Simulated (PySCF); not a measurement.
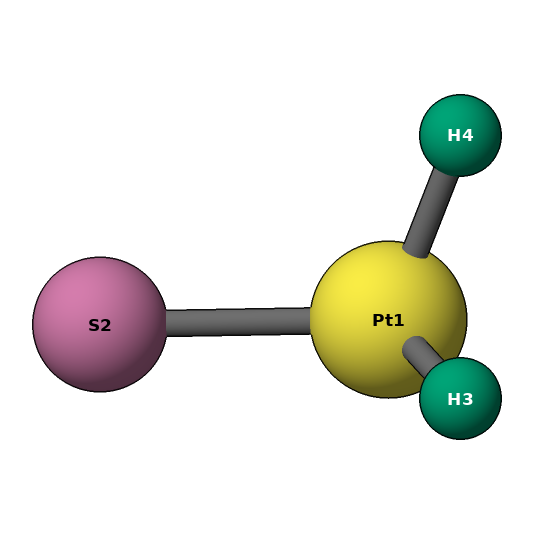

The questions are on atomic polar tensor charges. Charge 0, singlet. The computed structure is the end point of a PBE0/def2-TZVP with core potentials optimisation. Properties computed with RKS-based PBE0, Pt def2-TZVP with ECP60, S def2-TZVP, H def2-TZVP; scalar-relativistic core potentials; density fitting (PySCF 2.14.0).

List the atomic polar tensor charges.

| atom | value (e) |
| --- | --- |
| Pt1 | 0.43 |
| S2 | −0.34 |
| H3 | −0.04 |
| H4 | −0.04 |

The search tried a few shapes and spins; others may lie lower.

Run time: the PySCF run behind this (4 atoms in its input) needed 18 s of wall time on 4 threads (processor not recorded).
